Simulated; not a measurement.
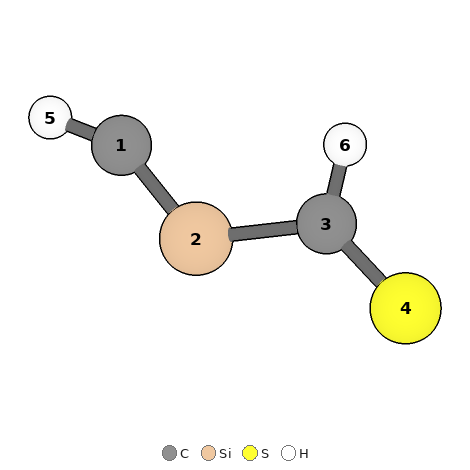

Numbered structure. Computed geometry: PBE-D4/def2-SVP optimisation. No frequency run is at hand to confirm it as a minimum.

List the bonds and their lengths.

```
  bond  length (Å)
C1–Si2       1.672
 C1–H5       1.099
Si2–C3       1.894
 C3–S4       1.627
 C3–H6       1.111
```

Cost: the calculation behind this (6 atoms in its input) took 13 s of wall time on 2 threads of Arm Neoverse V2. The host was shared, and the program was a development build.
